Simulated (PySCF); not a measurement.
## Run report: C5H10GeO, NMR shielding calculation

- system: C5H10GeO, SMILES [GeH3][O]CCC1=CC1
- method: GIAO PBE0/pcSseg-1 NMR shielding, non-relativistic, gas phase (PySCF 2.14.0)

The geometry comes from this level: GFN2-xTB. Figures and captions count atoms from 1; the log counts them from 0 in places.

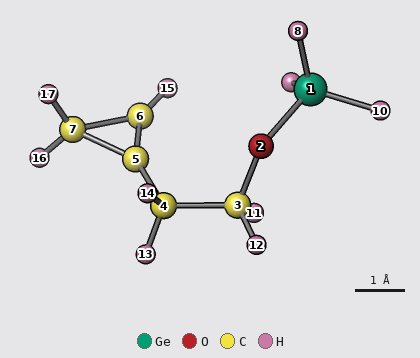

**Figure 1.** The structure as given in the input (ball-and-stick view, seen at a tilt; atoms are numbered from 1 in the order of the input). Sticks mark near contacts. Bond lengths as drawn: C–C 1.30 to 1.53 Å, C–H 1.06 to 1.10 Å, C–O 1.41 Å, Ge–H 1.49 to 1.51 Å and Ge–O 1.74 Å.

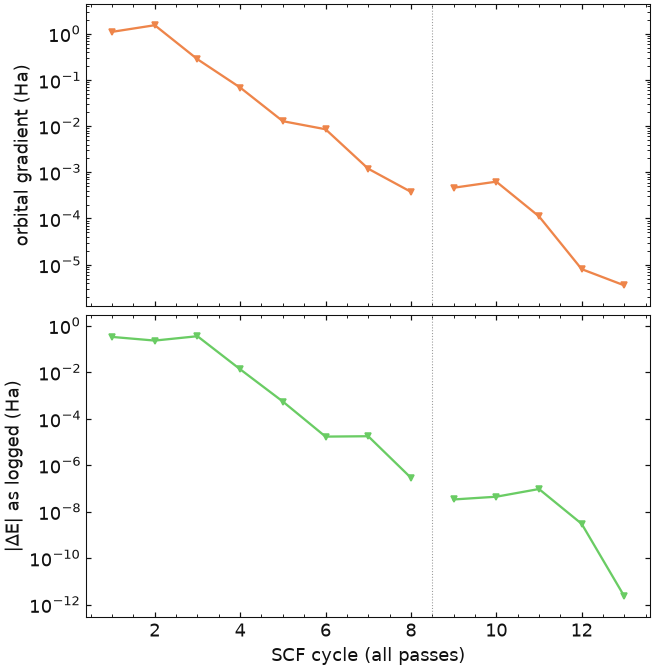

**Figure 2.** Convergence of the self-consistent field: orbital gradient and size of the energy change against the SCF cycle. The dotted line marks the change from a coarse to the final integration grid. The first 8 cycles use a coarse grid, the final grid takes over at cycle 9, and the field converges after 13 cycles in all.

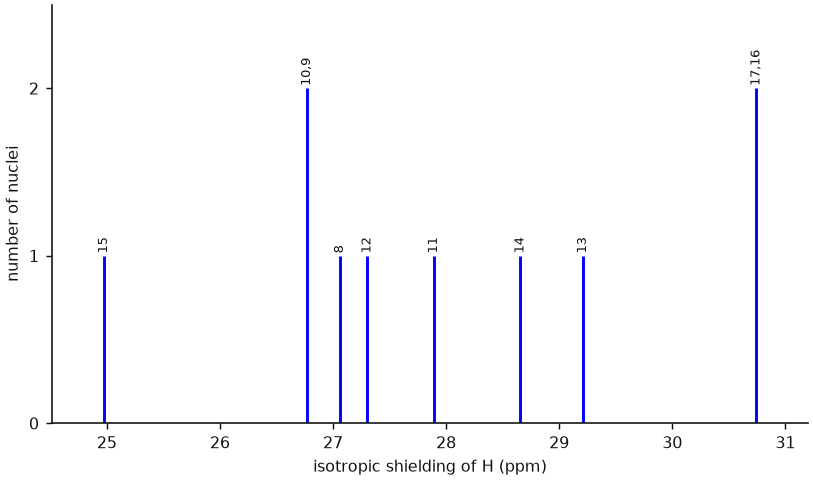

**Figure 3.** Isotropic shieldings of the hydrogen nuclei in this fixed geometry, labelled by atom number; shielding grows to the right, so chemical shift grows to the left. The least shielded is H15 (25.0 ppm), the most shielded H16 (30.7 ppm).

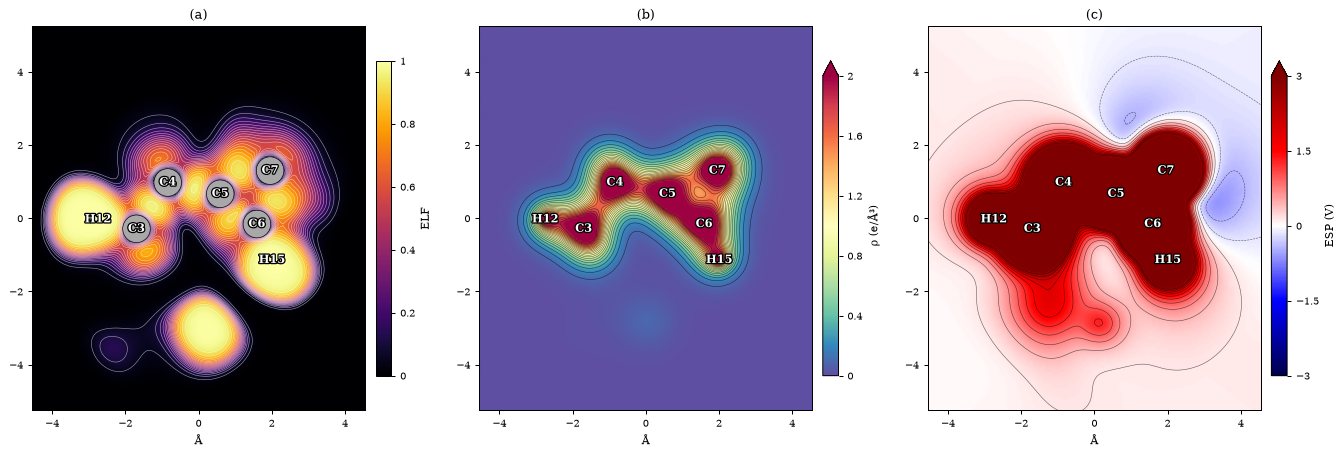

**Figure 4.** (a) electron localisation function; (b) electron density; (c) molecular electrostatic potential on the plane of atoms C4, C5 and C6. Grey discs, where drawn, cover atomic cores. Atoms in the plane: C and H. C–C (1.30 Å): ρ at the midpoint is about 2.3 e/Å³; the ELF peaks at about 0.85 between the atoms; a multiple bond by its length, whose ELF region spreads away from the axis.

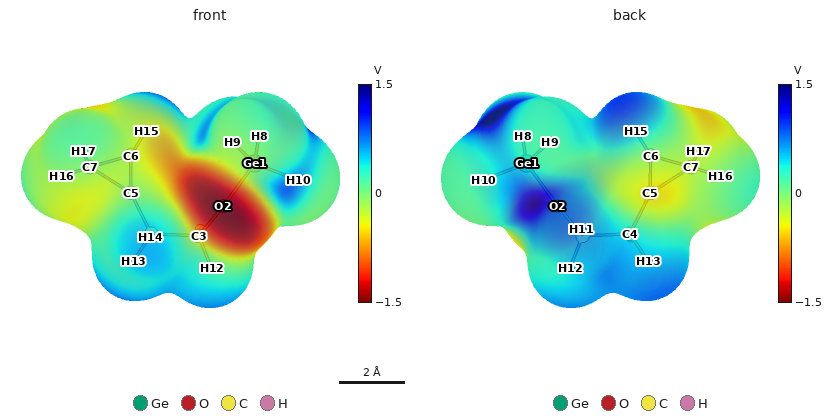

**Figure 5.** The electrostatic potential painted on the density surface at 0.002 e/bohr³, seen face on and from behind; red is negative and blue positive. Its dipole moment is 1.23 D.

The input and output of the run follow.

**Input**
```
{"job": {"kind": "nmr", "xc": "PBE0", "basis": "pcSseg-1"}, "charge": 0, "multiplicity": 1}
Ge     2.536467     0.596057     0.775237
O      1.491135    -0.791992     0.626824
C      0.706499    -1.161914    -0.484675
C     -0.764174    -1.251700    -0.071337
C     -1.324368     0.067193     0.243036
C     -1.252447     1.361812     0.321088
C     -2.551031     0.753384     0.772031
H      2.663929     0.694487     2.253518
H      1.907051     1.796495     0.128531
H      3.860833     0.321020     0.110619
H      0.806925    -0.445667    -1.308227
H      1.049966    -2.142805    -0.834864
H     -1.344690    -1.713217    -0.876587
H     -0.845029    -1.891880     0.812506
H     -0.733172     2.280631     0.198825
H     -3.431381     0.838933     0.142410
H     -2.783511     0.701193     1.830616
```

The first line tells a small driver script what to run in PySCF; the rest is the geometry in Å.

Command:
```bash
OMP_NUM_THREADS=1 python <driver script> task.json out
```

**Log**
```
coarse grid: 63216 points
cycle   1  E = -2347.7038410378  dE =  3.331e-01  |g| = 1.106e+00  |ddm| = 3.805e+00
cycle   2  E = -2347.4719865305  dE =  2.319e-01  |g| = 1.540e+00  |ddm| = 1.858e+00
cycle   3  E = -2347.8295222581  dE = -3.575e-01  |g| = 2.822e-01  |ddm| = 1.425e+00
cycle   4  E = -2347.8430543337  dE = -1.353e-02  |g| = 6.875e-02  |ddm| = 2.385e-01
cycle   5  E = -2347.8436060335  dE = -5.517e-04  |g| = 1.282e-02  |ddm| = 5.718e-02
cycle   6  E = -2347.8436231324  dE = -1.710e-05  |g| = 8.579e-03  |ddm| = 1.827e-02
cycle   7  E = -2347.8436408805  dE = -1.775e-05  |g| = 1.198e-03  |ddm| = 8.264e-03
cycle   8  E = -2347.8436411704  dE = -2.899e-07  |g| = 3.779e-04  |ddm| = 1.441e-03
final grid: 134008 points
cycle   9  E = -2347.8435726136  dE = -3.373e-08  |g| = 4.633e-04  |ddm| = 2.257e-03
cycle  10  E = -2347.8435725693  dE =  4.433e-08  |g| = 6.276e-04  |ddm| = 1.117e-03
cycle  11  E = -2347.8435726643  dE = -9.504e-08  |g| = 1.112e-04  |ddm| = 6.913e-04
cycle  12  E = -2347.8435726673  dE = -3.015e-09  |g| = 7.983e-06  |ddm| = 9.986e-05
cycle  13  E = -2347.8435726673  dE = -2.274e-12  |g| = 3.547e-06  |ddm| = 1.124e-05
converged SCF energy = -2347.8435726673

GIAO shielding tensors (ppm)
atom      isotropic    diamagn.    paramagn.     s11        s22        s33       span
  0 Ge    1396.866    2756.714   -1359.847   1267.226   1282.455   1640.918    373.692
  1 O      338.245     404.226     -65.981    274.450    350.483    389.802    115.352
  2 C      116.848     245.829    -128.981     90.621    101.207    158.716     68.095
  3 C      149.733     247.922     -98.189    131.759    152.460    164.981     33.222
  4 C       56.608     255.841    -199.233    -86.202     86.734    169.292    255.494
  5 C       80.363     253.659    -173.296    -54.140    115.801    179.428    233.568
  6 C      178.339     255.796     -77.457    142.607    148.517    243.893    101.286
  7 H       27.059      29.346      -2.287     20.141     22.820     38.216     18.075
  8 H       26.791      30.717      -3.926     19.508     24.437     36.427     16.919
  9 H       26.745      28.434      -1.689     19.787     22.151     38.295     18.508
 10 H       27.890      32.387      -4.497     23.619     27.625     32.426      8.806
 11 H       27.302      29.293      -1.991     21.834     26.885     33.187     11.353
 12 H       29.208      29.136       0.071     24.740     26.932     35.951     11.210
 13 H       28.655      29.224      -0.569     24.945     27.280     33.740      8.796
 14 H       24.973      33.088      -8.115     21.015     24.519     29.384      8.369
 15 H       30.742      31.366      -0.624     24.956     27.504     39.767     14.811
 16 H       30.742      31.638      -0.896     24.876     28.025     39.325     14.449
```

**Key numbers**

```csv
quantity,value
outcome,converged
total energy,−2347.843573 hartree
HOMO,−6.85 eV
LUMO,0.46 eV
dipole moment,1.23 D
"isotropic shielding, Ge",1396.9 ppm
"isotropic shielding, O",338.2 ppm
"isotropic shielding, C",56.6 to 178.3 ppm
"isotropic shielding, H",25.0 to 30.7 ppm
hardware,"1 CPU thread, shared host"
wall time,43 s
peak memory,0.84 GiB
```

Spin–orbit coupling is left out, which matters for the heavy atoms.

Hardware: one thread of Arm Neoverse V1. The machine was shared with other jobs.
